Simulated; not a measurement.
## Geometry relaxation of La (part 1 of 2)

The run: geometry relaxation of La (2 atoms in the cell). Method and program: DFT, PBEsol, PAW with the program's default frozen-core files, scalar-relativistic, no spin polarisation.

The structure was built on a prototype by a generator; it need not be a known phase. Its volume is 0.50 times that of the source entry. It belongs to a series of runs on one base structure; here: hcp relaxed under pressure, PAW files. Figures and captions count atoms from 1; the log counts them from 0 in places.

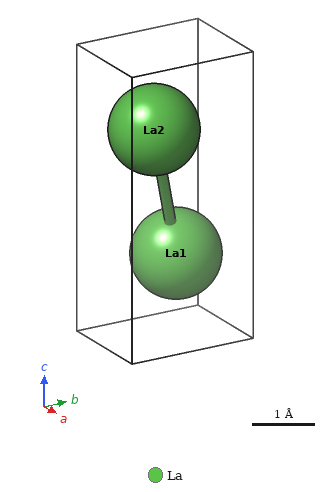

Figure 1. The starting structure (ball-and-stick view of the cell of the calculation, seen slightly off an axis; atoms are numbered from 1 in the order of the input). An atom can appear more than once, as a periodic image. Near neighbours in the periodic cell (some may lie outside the picture): La has 12 La at 2.90 to 2.92 Å.

Summary

| quantity | value |
| --- | --- |
| outcome | converged |
| space group (tolerance 0.01 Å) | P6₃/mmc (194) |
| electrons treated | 22 |
| free energy | −12318.6094 eV |
| Fermi energy | 25.408 eV |
| pressure | 75.01 GPa |
| final volume | 33.89 Å³ |
| largest force (length of the vector) at the end | under 0.001 eV/Å |
| final cell | a = 2.853 Å, b = 2.853 Å, c = 4.808 Å, α = 90.00°, β = 90.00°, γ = 120.00° |
| hardware | 1 thread of Arm Neoverse V1, 24 GiB of memory available, shared host |
| wall time | 35 s |
| peak memory | 0.37 GiB |

Remarks

The cell was relaxed to the target pressure of the input; what is minimised is then the enthalpy E + pV.

Input
```yaml
crystal:
  lattice:
    - [2.9170845275, 0.0, 0.0]
    - [-1.4585422638, 2.5262693058, 0.0]
    - [0.0, 0.0, 4.7256769346]
  atoms:
    - { symbol: La, position: [0.3333333333, 0.6666666667, 0.25] }
    - { symbol: La, position: [0.6666666667, 0.3333333333, 0.75] }
kpoints:
  mp_grid: { grid: [15, 15, 8] }
scf:
  occupations: { method: fermi_dirac, width: 0.1 }
hamiltonian:
  xc: pbesol
  pseudopotentials: { kind: paw }
output:
  forces: true
  stress: true
  eigenvalues: true
  write_density: true
  write_potential: true
  elf: true
  volumetric_format: npy
relax:
  f_tol: 0.005
  max_steps: 40
  cell: { p_target: 75.0, stress_tol: 0.037 }
```

Launched with:
```bash
dft run input.yaml --threads 1 --pin off --max-ram 3584MiB --backend cpu --events-out ev --progress --plain --runs-dir out
```

Output
```
Engine: dft, aarch64-unknown-linux-gnu
Pseudopotentials: kind: paw
Pseudopotential: La, paw, valence charge 11, recommended cutoff 420 eV (normal), La.paw
Functional definition: PBEsol
  exchange = pbesol_x
  correlation = pbesol_c
Crystal: 2 atoms, lattice volume = 34.825 Å³
Basis set: ecut = 420 eV, 687 PW (Γ), exchange–correlation on 40×40×64 points (8 copies of the dense FFT grid, shifted against one another)
Bands: 15, of which v1, the nominal top of the filled ones, is band 11 counted from 1 (10 counted from 0)
Symmetry: 24 space group operations
Space group: P63/mmc (ITA 194), of the structure as read, at distance tolerance 3.3e-5 Å
k-points: 135 of 1800
Non-local potential: La, projectors of the file, l = 0: 3, l = 1: 2, l = 2: 2, l = 3: 3
PAW form: soft (Blöchl's): semilocal exchange-correlation on the pseudo side does not see the compensation charge
PAW frozen core: La, regenerated for the run's functional, and the local potential with it (the file was generated under x = pbe(κ = 0.804, μ = 0.2195149727645171), c = pbe(β = 0.06672455060314922))
PAW one-centre angular grid: La, 590 points (default); XC on 64 Gauss nodes
Initial density: superposition of atomic densities (neutral atoms: chi_scale 0, normalization atom), corrected by the library's trained network
Initial wavefunctions: pseudopotential atomic-orbital guess
Functional: x = pbesol(κ = 0.804, μ = 0.12345679012345678), c = pbesol(β = 0.046)
SCF iter   1: F=—  HF=-12319.131003 eV  |F-HF|=—  |Δ(HF+E_count)|=         —  Δρ=3.30e-2  dr2=3.81e-1  ethr=1.77e-3  ⟨swp⟩=4.6  Hψ=10989  notcnv=0
preconditioner: auto → none  [metal: Δε(μ)=0.029 eV  Ē_g=13.257 eV  σ=0.100 eV  W_gap=0.07  n_scr=8 (ndim 8)  ℏωp=26.7 eV  f_vac=0.000  D(μ)=1.60/eV (n_scr^D=22)  sad-step TF]
SCF iter   2: F=—  HF=-12319.001722 eV  |F-HF|=—  |Δ(HF+E_count)|=   1.29e-1  Δρ=1.59e-2  dr2=9.00e-2  ethr=1.73e-3  ⟨swp⟩=3.7  Hψ=5123  notcnv=0
SCF iter   3: F=—  HF=-12318.965727 eV  |F-HF|=—  |Δ(HF+E_count)|=   3.60e-2  Δρ=2.53e-3  dr2=1.37e-3  ethr=4.09e-4  ⟨swp⟩=3.1  Hψ=4359  notcnv=0
SCF iter   4: F=—  HF=-12318.966320 eV  |F-HF|=—  |Δ(HF+E_count)|=   5.93e-4  Δρ=3.32e-4  dr2=3.38e-5  ethr=6.24e-6  ⟨swp⟩=2.3  Hψ=4076  notcnv=0
SCF iter   5: F=—  HF=-12318.966335 eV  |F-HF|=—  |Δ(HF+E_count)|=   1.47e-5  Δρ=9.97e-5  dr2=2.15e-6  ethr=1.54e-7  ⟨swp⟩=2.1  Hψ=3508  notcnv=0
SCF iter   6: F=-12318.966334 eV  HF=-12318.966334 eV  |F-HF|=3.42e-8  |Δ(HF+E_count)|=   1.08e-6  Δρ=1.57e-5  dr2=7.02e-8  ethr=4.55e-10  ⟨swp⟩=9.3  Hψ=19072  notcnv=0
SCF 1 converged in 6 iterations: F = -12318.966334 eV  dr2 = 7.02e-8
  greatest PAW one-centre occupation: 0.963 electrons in one spin orbital (limit 2), on the La atom at site 1 (counted from 0), in its partial waves of l = 0
relax step   1: F+E_penalty+E_count = -12318.96633368 eV  Δ(F+E_penalty+E_count) = +0.000e0 eV  max|allowed force component| = 6.476e-17 eV/Å  Δτ_max = 0.0000 Å  P = +66.689 GPa  Ω = 34.825 Å³  (6 SCF iters, dr2 threshold 1.00e-7 eV, accepted)
Crystal: 2 atoms, lattice volume = 32.125 Å³
Basis set: ecut = 420 eV, 641 PW (Γ), exchange–correlation on 40×40×64 points (8 copies of the dense FFT grid, shifted against one another)
Initial density: handed on by an earlier stage of this run
Initial wavefunctions: those handed on with the density
iter 1 solved again at ethr=2.20e-4 eV; its pass at ethr=3.10e-3 eV (dr2=4.84e-2 eV) is discarded
SCF iter   1: F=—  HF=-12317.658180 eV  |F-HF|=—  |Δ(HF+E_count)|=         —  Δρ=1.21e-2  dr2=4.88e-2  ethr=2.20e-4  ⟨swp⟩=1.5  Hψ=20389  notcnv=0
preconditioner: auto → none  [metal: Δε(μ)=0.020 eV  Ē_g=13.290 eV  σ=0.100 eV  W_gap=0.05  n_scr=2 (ndim 8)  ℏωp=27.8 eV  f_vac=0.000  D(μ)=1.35/eV (n_scr^D=10)]
SCF iter   2: F=—  HF=-12317.637937 eV  |F-HF|=—  |Δ(HF+E_count)|=   2.02e-2  Δρ=3.95e-3  dr2=2.83e-3  ethr=2.20e-4  ⟨swp⟩=3.6  Hψ=4183  notcnv=0
SCF iter   3: F=—  HF=-12317.636327 eV  |F-HF|=—  |Δ(HF+E_count)|=   1.61e-3  Δρ=1.11e-3  dr2=1.63e-4  ethr=1.29e-5  ⟨swp⟩=2.7  Hψ=3445  notcnv=0
SCF iter   4: F=—  HF=-12317.636272 eV  |F-HF|=—  |Δ(HF+E_count)|=   5.48e-5  Δρ=1.55e-4  dr2=6.25e-6  ethr=7.43e-7  ⟨swp⟩=2.5  Hψ=3529  notcnv=0
SCF iter   5: F=-12317.636270 eV  HF=-12317.636270 eV  |F-HF|=1.19e-7  |Δ(HF+E_count)|=   1.97e-6  Δρ=3.46e-5  dr2=1.15e-7  ethr=9.09e-10  ⟨swp⟩=10.8  Hψ=20297  notcnv=0
SCF 2 converged in 5 iterations: F = -12317.636270 eV  dr2 = 1.15e-7
  greatest PAW one-centre occupation: 0.962 electrons in one spin orbital (limit 2), on the La atom at site 1 (counted from 0), in its partial waves of l = 0
relax step   2: F+E_penalty+E_count = -12317.63627006 eV  Δ(F+E_penalty+E_count) = +1.330e0 eV  max|allowed force component| = 6.476e-17 eV/Å  Δτ_max = 0.0000 Å  P = +95.893 GPa  Ω = 32.125 Å³  energy of the carried Pulay correction = +3.365e-4 eV  (5 SCF iters, dr2 threshold 2.00e-7 eV, rejected (line search))
Crystal: 2 atoms, lattice volume = 34.009 Å³
Basis set: ecut = 420 eV, 677 PW (Γ), exchange–correlation on 40×40×64 points (8 copies of the dense FFT grid, shifted against one another)
iter 1 solved again at ethr=9.30e-5 eV; its pass at ethr=3.10e-3 eV (dr2=2.05e-2 eV) is discarded
SCF iter   1: F=—  HF=-12318.674964 eV  |F-HF|=—  |Δ(HF+E_count)|=         —  Δρ=7.59e-3  dr2=2.08e-2  ethr=9.30e-5  ⟨swp⟩=1.3  Hψ=18874  notcnv=0  defer=1
preconditioner: auto → none  [metal: Δε(μ)=0.007 eV  Ē_g=13.150 eV  σ=0.100 eV  W_gap=0.02  n_scr=8 (ndim 8)  ℏωp=27.0 eV  f_vac=0.000  D(μ)=1.48/eV (n_scr^D=10)]
SCF iter   2: F=—  HF=-12318.666260 eV  |F-HF|=—  |Δ(HF+E_count)|=   8.70e-3  Δρ=2.58e-3  dr2=1.26e-3  ethr=9.30e-5  ⟨swp⟩=3.1  Hψ=4018  notcnv=0  defer=1
SCF iter   3: F=—  HF=-12318.665453 eV  |F-HF|=—  |Δ(HF+E_count)|=   8.07e-4  Δρ=7.34e-4  dr2=9.43e-5  ethr=5.71e-6  ⟨swp⟩=2.6  Hψ=3302  notcnv=0
SCF iter   4: F=—  HF=-12318.665429 eV  |F-HF|=—  |Δ(HF+E_count)|=   2.31e-5  Δρ=1.04e-4  dr2=2.47e-6  ethr=4.28e-7  ⟨swp⟩=2.8  Hψ=3598  notcnv=0
SCF iter   5: F=—  HF=-12318.665428 eV  |F-HF|=—  |Δ(HF+E_count)|=   1.39e-6  Δρ=2.00e-5  dr2=4.41e-8  ethr=1.12e-8  ⟨swp⟩=2.2  Hψ=3490  notcnv=0
SCF iter   6: F=—  HF=-12318.665428 eV  |F-HF|=—  |Δ(HF+E_count)|=   4.27e-8  Δρ=1.22e-6  dr2=4.83e-10  ethr=2.00e-10  ⟨swp⟩=2.1  Hψ=3470  notcnv=0
SCF iter   7: F=-12318.665428 eV  HF=-12318.665428 eV  |F-HF|=1.82e-12  |Δ(HF+E_count)|=  1.82e-10  Δρ=1.27e-7  dr2=4.14e-12  ethr=1.00e-12  ⟨swp⟩=5.8  Hψ=12699  notcnv=0
the search or the solves at the SCF's close seem to have found levels that the self-consistency loop had missed (the run counts 1). By its estimate they hold 3.70e-12 electrons. The energies and the density leave them out; if the run goes on with those levels, later outputs use occupations computed again with them
SCF 3 converged in 7 iterations: F = -12318.665428 eV  dr2 = 4.14e-12
relax step   3: F+E_penalty+E_count = -12318.66542802 eV  Δ(F+E_penalty+E_count) = +3.009e-1 eV  max|allowed force component| = 6.476e-17 eV/Å  Δτ_max = 0.0000 Å  P = +73.744 GPa  Ω = 34.009 Å³  energy of the carried Pulay correction = +9.896e-5 eV  (7 SCF iters, accepted)
Crystal: 2 atoms, lattice volume = 33.863 Å³
Basis set: ecut = 420 eV, 665 PW (Γ), exchange–correlation on 40×40×64 points (8 copies of the dense FFT grid, shifted against one another)
iter 1 solved again at ethr=1.85e-6 eV; its pass at ethr=3.10e-3 eV (dr2=4.08e-4 eV) is discarded
SCF iter   1: F=—  HF=-12318.599415 eV  |F-HF|=—  |Δ(HF+E_count)|=         —  Δρ=1.04e-3  dr2=4.28e-4  ethr=1.85e-6  ⟨swp⟩=2.1  Hψ=17794  notcnv=0
preconditioner: auto → none  [metal: Δε(μ)=0.013 eV  Ē_g=13.165 eV  σ=0.100 eV  W_gap=0.03  n_scr=2 (ndim 8)  ℏωp=27.1 eV  f_vac=0.000  D(μ)=1.45/eV (n_scr^D=10)]
SCF iter   2: F=—  HF=-12318.599251 eV  |F-HF|=—  |Δ(HF+E_count)|=   1.64e-4  Δρ=3.35e-4  dr2=2.59e-5  ethr=1.85e-6  ⟨swp⟩=2.8  Hψ=3571  notcnv=0
SCF iter   3: F=—  HF=-12318.599276 eV  |F-HF|=—  |Δ(HF+E_count)|=   2.51e-5  Δρ=9.59e-5  dr2=1.32e-6  ethr=1.18e-7  ⟨swp⟩=2.3  Hψ=3400  notcnv=0
SCF iter   4: F=-12318.599275 eV  HF=-12318.599275 eV  |F-HF|=3.83e-8  |Δ(HF+E_count)|=   4.04e-7  Δρ=1.39e-5  dr2=5.19e-8  ethr=9.09e-10  ⟨swp⟩=12.0  Hψ=18994  notcnv=0
SCF 4 converged in 4 iterations: F = -12318.599275 eV  dr2 = 5.19e-8
  Residual-converged pass: ⟨swp⟩=1.0  Hψ=2576  notcnv=0  max |occ|·‖R‖ = 7.0e-9 eV (tolerance 1.0e-8 eV)  dr2=5.19e-8  dr2_onsite=2.09e-8  max |Δocc| = 1.9e-10
relax step   4: F+E_penalty+E_count = -12318.59927527 eV  Δ(F+E_penalty+E_count) = +6.615e-2 eV  max|allowed force component| = 5.782e-17 eV/Å  Δτ_max = 0.0000 Å  P = +75.231 GPa  Ω = 33.863 Å³  energy of the carried Pulay correction = +1.168e-4 eV  (4 SCF iters, dr2 threshold 2.00e-7 eV, accepted)
Crystal: 2 atoms, lattice volume = 33.885 Å³
iter 1 solved again at ethr=4.04e-8 eV; its pass at ethr=3.10e-3 eV (dr2=8.89e-6 eV) is discarded
SCF iter   1: F=—  HF=-12318.609497 eV  |F-HF|=—  |Δ(HF+E_count)|=         —  Δρ=1.54e-4  dr2=9.46e-6  ethr=4.04e-8  ⟨swp⟩=2.1  Hψ=17301  notcnv=0
preconditioner: auto → none  [metal: Δε(μ)=0.015 eV  Ē_g=13.163 eV  σ=0.100 eV  W_gap=0.04  n_scr=2 (ndim 8)  ℏωp=27.1 eV  f_vac=0.000  D(μ)=1.45/eV (n_scr^D=10)]
SCF iter   2: F=—  HF=-12318.609527 eV  |F-HF|=—  |Δ(HF+E_count)|=   3.03e-5  Δρ=4.78e-5  dr2=5.35e-7  ethr=4.04e-8  ⟨swp⟩=2.9  Hψ=3571  notcnv=0
SCF iter   3: F=-12318.609527 eV  HF=-12318.609527 eV  |F-HF|=1.24e-8  |Δ(HF+E_count)|=   2.07e-7  Δρ=1.42e-5  dr2=3.02e-8  ethr=9.09e-10  ⟨swp⟩=11.3  Hψ=18438  notcnv=0
SCF 5 converged in 3 iterations: F = -12318.609527 eV  dr2 = 3.02e-8
relax step   5: F+E_penalty+E_count = -12318.60952706 eV  Δ(F+E_penalty+E_count) = -1.025e-2 eV  max|allowed force component| = 1.503e-17 eV/Å  Δτ_max = 0.0000 Å  P = +75.004 GPa  Ω = 33.885 Å³  energy of the carried Pulay correction = +1.141e-4 eV  (3 SCF iters, dr2 threshold 2.00e-7 eV, accepted)
Basis set: ecut = 420 eV, 665 PW (Γ), exchange–correlation on 40×40×72 points (8 copies of the dense FFT grid, shifted against one another)
Initial wavefunctions: pseudopotential atomic-orbital guess (no wavefunctions were taken with the density)
iter 1 solved again at ethr=2.17e-8 eV; its pass at ethr=3.10e-3 eV (dr2=4.78e-6 eV) is discarded
SCF iter   1: F=—  HF=-12318.609399 eV  |F-HF|=—  |Δ(HF+E_count)|=         —  Δρ=3.25e-5  dr2=5.69e-8  ethr=2.17e-8  ⟨swp⟩=3.9  Hψ=17938  notcnv=0
SCF iter   2: F=—  HF=-12318.609387 eV  |F-HF|=—  |Δ(HF+E_count)|=   1.14e-5  Δρ=1.65e-5  dr2=1.20e-8  ethr=2.59e-10  ⟨swp⟩=2.2  Hψ=3368  notcnv=0
SCF iter   3: F=—  HF=-12318.609387 eV  |F-HF|=—  |Δ(HF+E_count)|=   2.81e-8  Δρ=1.76e-6  dr2=4.58e-10  ethr=5.48e-11  ⟨swp⟩=2.2  Hψ=3527  notcnv=0
SCF iter   4: F=-12318.609387 eV  HF=-12318.609387 eV  |F-HF|=5.46e-12  |Δ(HF+E_count)|=  1.00e-10  Δρ=2.91e-7  dr2=6.97e-12  ethr=1.00e-12  ⟨swp⟩=6.2  Hψ=12968  notcnv=0
SCF 6 converged in 4 iterations: F = -12318.609387 eV  dr2 = 6.97e-12
relax step   6: F+E_penalty+E_count = -12318.60938739 eV  Δ(F+E_penalty+E_count) = +1.397e-4 eV  max|allowed force component| = 3.354e-17 eV/Å  Δτ_max = 0.0000 Å  P = +75.010 GPa  Ω = 33.885 Å³  stress off target by 1.42e-2 GPa  SCF on the basis re-selected at this cell (its energy is not comparable with the rows above)  (4 SCF iters)
```

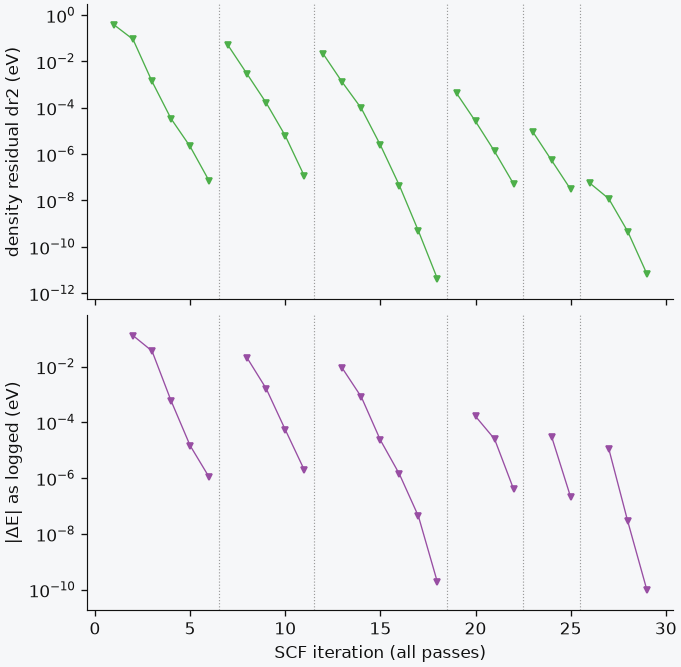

Figure 2. Convergence of the self-consistent field: density residual dr2 and size of the energy change against the SCF iteration. The dotted lines part the SCF passes of the relaxation: geometry steps, rejected trials and re-solves on a re-selected basis. The 6 passes take 3 to 7 iterations each, 29 in all.

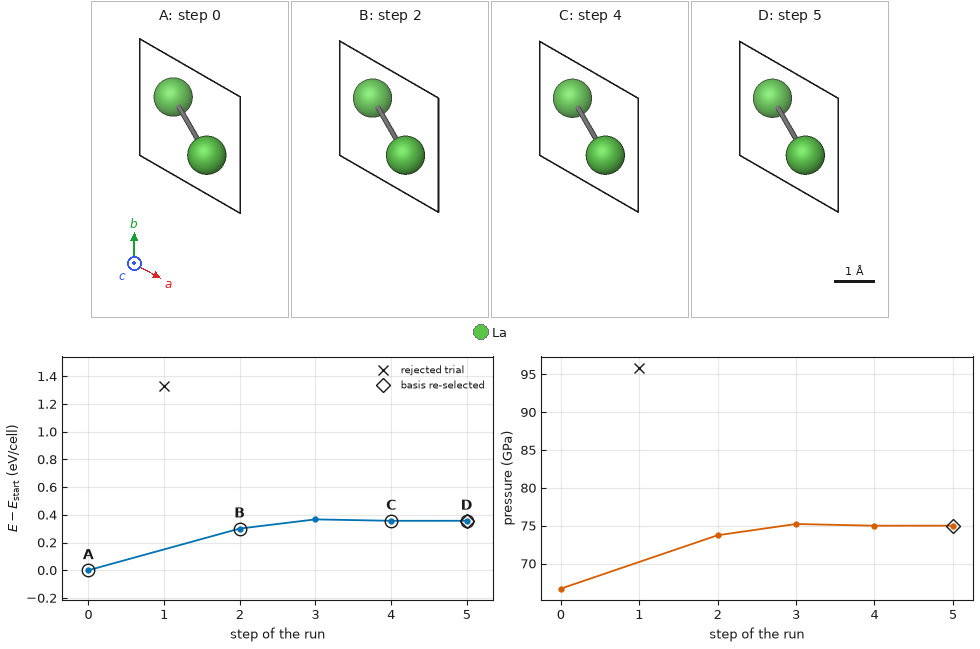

Figure 3. Frames of the relaxation (ball-and-stick view of the cell of the calculation, along the c axis) above the curves, on which the letters mark them (the first geometry is step 0 here and step 1 in the log).
